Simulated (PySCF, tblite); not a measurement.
# C4H6F2GeO2: geometry, infrared bands and NMR shifts

Wanted: the infrared bands and NMR shifts of C4H6F2GeO2 (`C=[C](OC(C)=O)[GeH]([F])[F]`), by calculation.

Computed with tblite 0.8.0 and PySCF 2.14.0, with density-fitted response routines of our own, on a single molecule in the gas phase. Atoms count from 0, in the outputs and in this text.

## 1. Starting geometry

15 atoms, charge 0, multiplicity 1; geometry from: force field or distance geometry start.

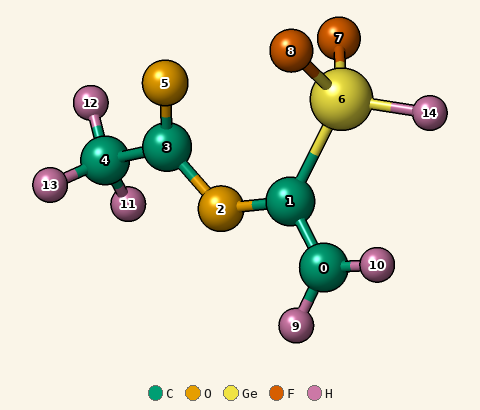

As it starts; carbon teal, oxygen amber, germanium yellow, fluorine orange, hydrogen pink, atoms numbered; sticks join atoms by distance.

## 2. Relaxing the molecule with GFN2-xTB

What the job is given:

```
{"job": {"kind": "relax", "xc": "GFN2-xTB", "basis": "xTB"}, "charge": 0, "multiplicity": 1}
C      1.232400    -1.861600    -1.000500
C      0.787500    -0.732400    -0.443200
O     -0.581400    -0.511100    -0.369300
C     -1.236900     0.419000     0.455500
C     -2.672000     0.731200     0.225300
O     -0.664400     0.896200     1.470900
Ge     2.102400     0.525500     0.230900
F      1.601300     2.165900    -0.138200
F      2.270400     0.335000     1.974500
H      0.513700    -2.580300    -1.388300
H      2.279100    -2.075000    -1.078500
H     -2.908700     0.612300    -0.859200
H     -2.890400     1.781700     0.528600
H     -3.306500     0.043000     0.804400
H      3.469000     0.258600    -0.434500
```

The run is started by

```bash
$ OMP_NUM_THREADS=1 python probes_run.py task.json out
```

This one command runs all jobs of the session in turn.

What it wrote:

```text
step      E/eV     max force
  0    -848.95058    4.501
  1    -849.08339    4.948
  2    -849.24311    0.885
  3    -849.29761    0.800
  4    -849.41605    0.651
  5    -849.44321    0.432
  6    -849.49679    0.804
  7    -849.52138    0.656
  8    -849.54916    0.362
  9    -849.56464    0.291
 10    -849.57580    0.313
 11    -849.58264    0.247
 12    -849.58838    0.224
 13    -849.59472    0.288
 14    -849.60135    0.327
 15    -849.60708    0.228
 16    -849.61165    0.166
 17    -849.61541    0.132
 18    -849.61869    0.158
 19    -849.62159    0.132
 20    -849.62413    0.154
 21    -849.62613    0.136
 22    -849.62745    0.103
 23    -849.62835    0.079
 24    -849.62917    0.084
 25    -849.63004    0.101
 26    -849.63085    0.080
 27    -849.63150    0.072
 28    -849.63205    0.053
 29    -849.63261    0.070
 30    -849.63323    0.071
 31    -849.63391    0.079
 32    -849.63464    0.095
 33    -849.63540    0.096
 34    -849.63603    0.074
 35    -849.63639    0.049
 36    -849.63659    0.046
 37    -849.63679    0.043
 38    -849.63707    0.057
 39    -849.63746    0.067
 40    -849.63787    0.057
 41    -849.63822    0.049
 42    -849.63854    0.045
 43    -849.63888    0.061
 44    -849.63928    0.064
 45    -849.63969    0.052
 46    -849.64004    0.043
 47    -849.64035    0.046
 48    -849.64071    0.056
 49    -849.64120    0.072
 50    -849.64189    0.081
 51    -849.64283    0.099
 52    -849.64399    0.102
 53    -849.64520    0.089
 54    -849.64630    0.075
 55    -849.64731    0.084
 56    -849.64834    0.094
 57    -849.64932    0.106
 58    -849.65007    0.088
 59    -849.65022    0.194
 60    -849.65086    0.069
 61    -849.65116    0.054
 62    -849.65190    0.044
 63    -849.65215    0.069
 64    -849.65237    0.083
 65    -849.65254    0.052
 66    -849.65270    0.028
 67    -849.65283    0.027
 68    -849.65291    0.021
 69    -849.65298    0.022
 70    -849.65305    0.023
 71    -849.65316    0.037
 72    -849.65331    0.048
 73    -849.65347    0.042
 74    -849.65358    0.035
 75    -849.65369    0.049
 76    -849.65377    0.027
 77    -849.65389    0.027
 78    -849.65397    0.022
 79    -849.65406    0.017
 80    -849.65411    0.017
 81    -849.65414    0.017
 82    -849.65417    0.028
 83    -849.65421    0.027
 84    -849.65424    0.026
 85    -849.65427    0.008
```

Along the way: (not every step is listed)

| step | energy from step 0 (eV) | largest force (eV/Å) |
| --- | --- | --- |
| 0 | 0.0000 | 4.5015 |
| 1 | -0.1328 | 4.9483 |
| 2 | -0.2925 | 0.8847 |
| 3 | -0.3470 | 0.7999 |
| 4 | -0.4655 | 0.6510 |
| 5 | -0.4926 | 0.4317 |
| 6 | -0.5462 | 0.8036 |
| 7 | -0.5708 | 0.6559 |
| 8 | -0.5986 | 0.3618 |
| 15 | -0.6565 | 0.2276 |
| 22 | -0.6769 | 0.1031 |
| 29 | -0.6820 | 0.0697 |
| 36 | -0.6860 | 0.0464 |
| 43 | -0.6883 | 0.0607 |
| 50 | -0.6913 | 0.0807 |
| 57 | -0.6987 | 0.1063 |
| 64 | -0.7018 | 0.0834 |
| 71 | -0.7026 | 0.0369 |
| 78 | -0.7034 | 0.0220 |
| 80 | -0.7035 | 0.0171 |
| 81 | -0.7036 | 0.0172 |
| 82 | -0.7036 | 0.0276 |
| 83 | -0.7036 | 0.0269 |
| 84 | -0.7037 | 0.0256 |
| 85 | -0.7037 | 0.0084 |

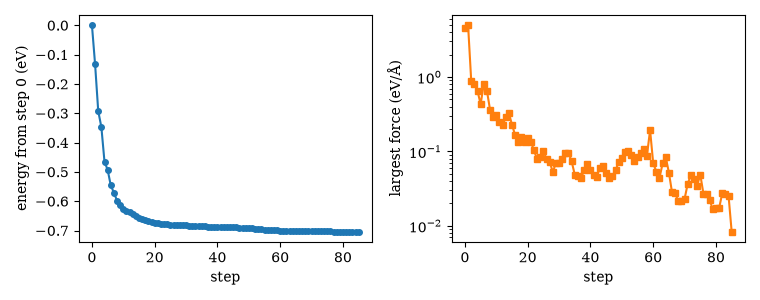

Energy and largest force along the relaxation.

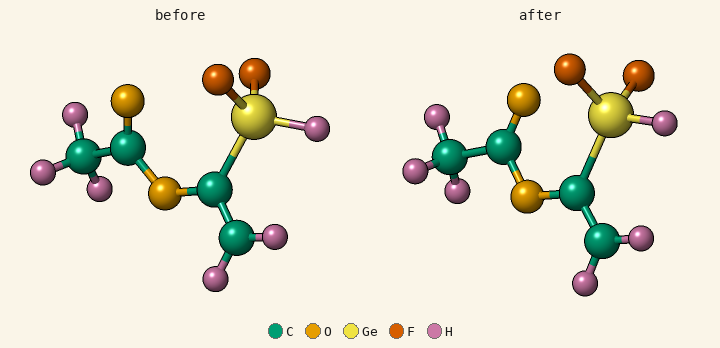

The geometry before (left) and after (right).

Distances of close pairs at the start and the end, largest changes first:

```
   bond  before (Å)  after (Å)  change (Å)
 C1–Ge6       1.941      2.011      +0.071
  O2–C3       1.405      1.340      -0.065
  C3–O5       1.260      1.204      -0.055
Ge6–H14       1.543      1.512      -0.031
 C4–H12       1.115      1.086      -0.029
 C4–H11       1.116      1.087      -0.029
 Ge6–F8       1.762      1.743      -0.019
  C1–O2       1.389      1.370      -0.019
```

The end geometry stands in the next job.

## 3. Infrared spectrum with GFN2-xTB

What the job is given:

```
{"job": {"kind": "ir", "xc": "GFN2-xTB", "basis": "xTB"}, "charge": 0, "multiplicity": 1}
C      1.114530    -1.826773    -1.131689
C      0.659833    -0.774674    -0.470317
O     -0.690574    -0.562784    -0.377378
C     -1.102786     0.523331     0.290705
C     -2.595403     0.628462     0.322518
O     -0.344492     1.306418     0.802882
Ge     1.943433     0.517105     0.383746
F      1.990522     2.118391    -0.304129
F      1.908476     0.633589     2.122837
H      0.452278    -2.532741    -1.605383
H      2.174107    -1.994930    -1.208826
H     -3.000557     0.452494    -0.670722
H     -2.885274     1.609352     0.686369
H     -2.989310    -0.136220     0.990037
H      3.360802     0.046970     0.147438
```

What it wrote:

```text
mode    cm-1     km/mol
  1      -7.8      1.22
  2      29.9      1.23
  3      63.1      1.39
  4     115.6      7.13
  5     133.6      1.22
  6     153.5     25.87
  7     181.3      4.83
  8     194.6     53.37
  9     254.6      0.29
 10     289.9     25.34
 11     404.9      0.02
 12     438.9      9.44
 13     445.3     72.70
 14     477.5    163.35
 15     521.3     51.66
 16     566.7      9.27
 17     638.3     65.99
 18     640.1     67.32
 19     674.0     36.47
 20     729.7      8.40
 21     877.0     43.58
 22     890.4     10.11
 23     995.4     15.76
 24    1008.6     33.54
 25    1013.1     44.31
 26    1142.3    225.54
 27    1201.5    377.50
 28    1360.6      3.47
 29    1367.3     56.41
 30    1430.2     20.98
 31    1432.2     15.58
 32    1665.1      4.96
 33    1739.5    410.64
 34    1876.2    309.59
 35    3023.5      0.64
 36    3045.4      1.30
 37    3071.8      1.37
 38    3092.6      1.48
 39    3133.4      8.94
```

The strongest bands and the atoms that carry them (share of the mass-weighted mode):

```csv
cm⁻¹,km/mol,atoms
445,72.7,"F8 34 %, F7 34 %, Ge6 13 %"
478,163.3,"F7 35 %, F8 35 %, Ge6 27 %"
638,66.0,H14 71 %
640,67.3,H14 71 %
1142,225.5,"C1 48 %, O2 25 %, H9 12 %"
1202,377.5,"C3 60 %, O2 13 %, H12 12 %"
1740,410.6,"C3 63 %, O5 35 %"
1876,309.6,H14 98 %
```

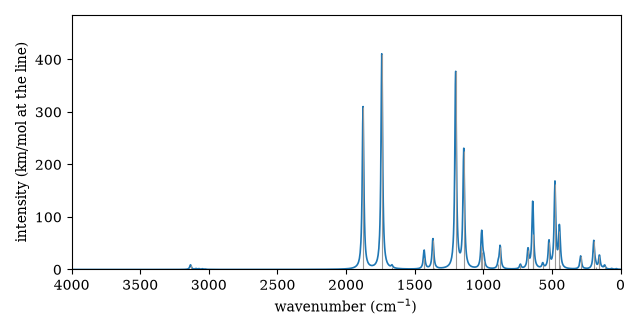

The infrared spectrum from these modes, unscaled. Lines are broadened to a width of 14 cm⁻¹ (Lorentzian).

## 4. Nuclear shieldings: PBE0/pcSseg-1

The job, as its differences from that of step 3:

```diff
@@ -1,2 +1,2 @@
-{"job": {"kind": "ir", "xc": "GFN2-xTB", "basis": "xTB"}, "charge": 0, "multiplicity": 1}
+{"job": {"kind": "nmr", "xc": "PBE0", "basis": "pcSseg-1"}, "charge": 0, "multiplicity": 1}
 C      1.114530    -1.826773    -1.131689
```

With the program's defaults for keys left out, this is: GIAO PBE0/pcSseg-1 NMR shielding, non-relativistic, gas phase.

What it wrote:

```text
coarse grid: 63928 points
cycle   1  E = -2581.8886675360  dE =  6.652e-01  |g| = 1.462e+00  |ddm| = 3.744e+00
cycle   2  E = -2581.2902278096  dE =  5.984e-01  |g| = 2.386e+00  |ddm| = 2.272e+00
cycle   3  E = -2582.1547047959  dE = -8.645e-01  |g| = 3.644e-01  |ddm| = 1.641e+00
cycle   4  E = -2582.1747648326  dE = -2.006e-02  |g| = 1.541e-01  |ddm| = 3.252e-01
cycle   5  E = -2582.1784874524  dE = -3.723e-03  |g| = 5.067e-02  |ddm| = 1.118e-01
cycle   6  E = -2582.1788853212  dE = -3.979e-04  |g| = 7.349e-03  |ddm| = 3.102e-02
cycle   7  E = -2582.1788935696  dE = -8.248e-06  |g| = 3.025e-03  |ddm| = 6.202e-03
final grid: 135728 points
cycle   8  E = -2582.1789408060  dE =  1.837e-06  |g| = 4.558e-03  |ddm| = 4.847e-03
cycle   9  E = -2582.1789359426  dE =  4.863e-06  |g| = 7.069e-03  |ddm| = 6.611e-03
cycle  10  E = -2582.1789443426  dE = -8.400e-06  |g| = 4.428e-04  |ddm| = 4.068e-03
cycle  11  E = -2582.1789443850  dE = -4.243e-08  |g| = 9.243e-05  |ddm| = 3.580e-04
cycle  12  E = -2582.1789443867  dE = -1.640e-09  |g| = 1.217e-05  |ddm| = 6.134e-05
cycle  13  E = -2582.1789443867  dE = -2.001e-11  |g| = 8.179e-06  |ddm| = 1.400e-05
converged SCF energy = -2582.1789443867

GIAO shielding tensors (ppm)
atom      isotropic    diamagn.    paramagn.     s11        s22        s33       span
  0 C       70.902     253.727    -182.825    -43.093     88.404    167.395    210.488
  1 C       28.410     264.550    -236.140    -79.568     45.567    119.231    198.799
  2 O       68.537     404.856    -336.319    -81.783     77.086    210.308    292.091
  3 C       10.875     254.810    -243.935    -92.974     50.772     74.826    167.800
  4 C      164.684     249.040     -84.356    144.832    155.475    193.745     48.912
  5 O      -87.492     404.661    -492.153   -351.060   -207.251    295.835    646.895
  6 Ge    1358.376    2751.710   -1393.334   1323.041   1361.331   1390.755     67.714
  7 F      318.924     476.383    -157.459    256.291    328.476    372.005    115.714
  8 F      317.892     476.407    -158.515    256.250    325.874    371.553    115.302
  9 H       25.620      30.448      -4.829     22.717     23.860     30.283      7.566
 10 H       26.237      30.073      -3.835     23.426     24.177     31.109      7.683
 11 H       29.416      28.820       0.596     25.318     28.313     34.618      9.300
 12 H       29.412      27.526       1.886     24.835     28.246     35.156     10.321
 13 H       29.227      28.148       1.079     25.792     27.347     34.542      8.751
 14 H       26.079      27.061      -0.982     19.973     20.454     37.809     17.837
```

Run time: 70 s. Hardware: 1 thread of Arm Neoverse N1, shared host; peak memory 1 GiB.

Shifts follow as δ = σ(reference) − σ, with reference shieldings (ppm) from runs at the same level and on the same kind of geometry: ¹H TMS 31.72, ¹³C TMS 186.9, ¹⁹F CFCl3 170.9, ¹⁷O H2O 336.1, ⁷³Ge GeMe4 1331. The references are single molecules in the gas phase, so shifts against H2O, NH3, PH3, H3PO4 or CFCl3 are not on the usual liquid scales and can be off by tens of ppm. Atoms listed in one row are averaged.

```
        atoms                                                  environment  σ (ppm)  δ (ppm)
           C3                                        ester carbonyl carbon     10.9    176.1
           C1                                 alkene carbon bearing oxygen     28.4    158.5
           C0                β carbon of an enol-ether or enamine type C=C     70.9    116.0
           C4                                methyl carbon α to a carbonyl    164.7     22.2
           H9  hydrogen on a β carbon of an enol-ether or enamine type C=C    25.62     6.10
          H14                     hydrogen on a germanium bonded to C, 2 F    26.08     5.64
          H10  hydrogen on a β carbon of an enol-ether or enamine type C=C    26.24     5.48
H11, H12, H13                  hydrogen on a methyl carbon α to a carbonyl    29.35     2.37
           O5                                        ester carbonyl oxygen    -87.5    423.6
           O2                                          ester alkoxy oxygen     68.5    267.5
          Ge6                                germanium bonded to C, 2 F, H     1358      -27
       F7, F8                                        fluorine bonded to Ge    318.4   -147.5
```

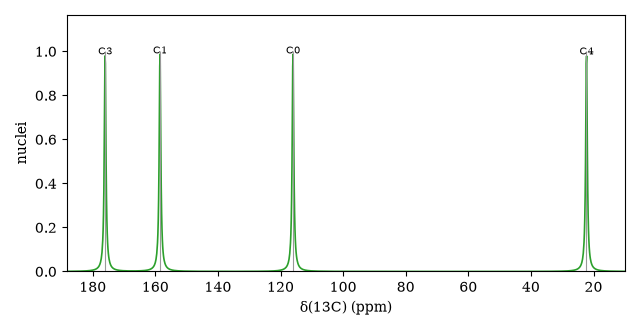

¹³C lines at the computed shifts, without couplings. Lines are broadened to a width of 0.62 ppm (Lorentzian).

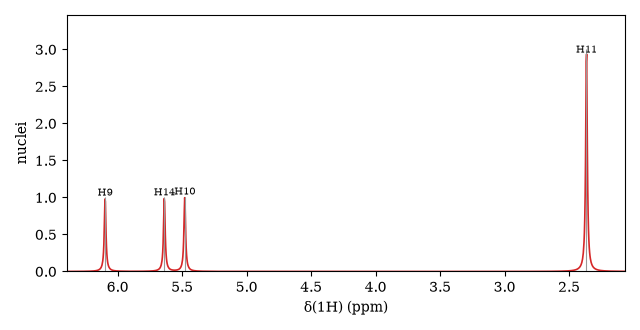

¹H lines at the computed shifts, without couplings. Lines are broadened to a width of 0.01 ppm (Lorentzian).

Charges from the same density, by scheme (e):

```
 atoms  Mulliken    IAO  Hirshfeld  ESP fit
    C0     -0.12  -0.32      -0.10    -0.43
    C1     -0.27  -0.07      -0.02     0.00
    O2     -0.41  -0.29      -0.07    -0.28
    C3      0.43   0.54       0.24     0.79
    C4     -0.22  -0.47      -0.11    -0.65
    O5     -0.43  -0.40      -0.19    -0.45
   Ge6      1.29   1.29       0.50     0.80
F7, F8     -0.49  -0.52      -0.25    -0.33
```

Hirshfeld charges:

C0 -0.10; C1 -0.02; O2 -0.07; C3 0.24; C4 -0.11; O5 -0.19; Ge6 0.50; F7 -0.25; F8 -0.25; H9 0.06; H10 0.06; H11 0.06; H12 0.07; H13 0.07; H14 -0.06

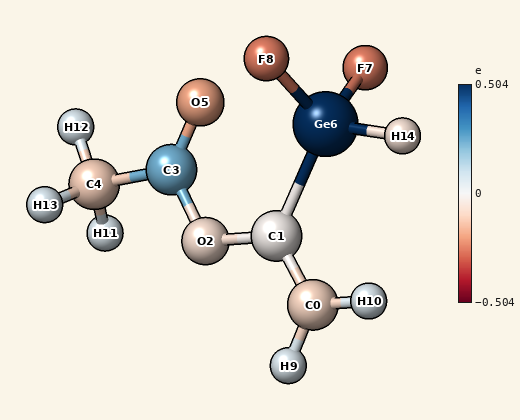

Hirshfeld charges, as colours on the atoms.

Mayer bond orders: C0–C1 1.96, C1–O2 0.89, O2–C3 1.06, C3–C4 1.03, C3–O5 1.82, C1–Ge6 0.76, Ge6–F7 0.82, Ge6–F8 0.82.

## 5. Summary of results

```
                                                                 quantity                          value
                                strongest single infrared mode (GFN2-xTB)          1740 cm⁻¹, 411 km/mol
                                             zero-point energy (GFN2-xTB)                  57.6 kcal/mol
                                   ¹³C shifts against TMS (PBE0/pcSseg-1)  176.1, 158.5, 116.0, 22.2 ppm
   ¹H shifts against TMS (PBE0/pcSseg-1, means over atoms taken as alike)     6.10, 5.64, 5.48, 2.37 ppm
                                   ¹⁷O shifts against H2O (PBE0/pcSseg-1)               423.6, 267.5 ppm
                                ⁷³Ge shifts against GeMe4 (PBE0/pcSseg-1)                        -27 ppm
¹⁹F shifts against CFCl3 (PBE0/pcSseg-1, means over atoms taken as alike)                     -147.5 ppm
```

What this shows: The optimisation took 85 steps and gained 0.704 eV; among the close pairs (by a distance rule), C1–Ge6 changed most, from 1.941 to 2.011 Å. The lowest mode is slightly imaginary (8i cm⁻¹), a soft motion within the noise of the Hessian, so the minimum is not strictly shown. The strongest single mode, at 1740 cm⁻¹, moves mainly C3 and O5. Unscaled tight-binding wavenumbers are off by several per cent, some by more. Its intensities can rank the bands wrongly. The most deshielded carbon is C3 (ester carbonyl carbon), at 176.1 ppm: it is a carbonyl in resonance with an O or N lone pair, the region of acids, esters and amides. At PBE0/pcSseg-1: The largest span, 647 ppm, is at O5, where the paramagnetic term is -492 ppm. Spin-orbit coupling is left out, which matters for shieldings and couplings at and beside the heavy atoms.
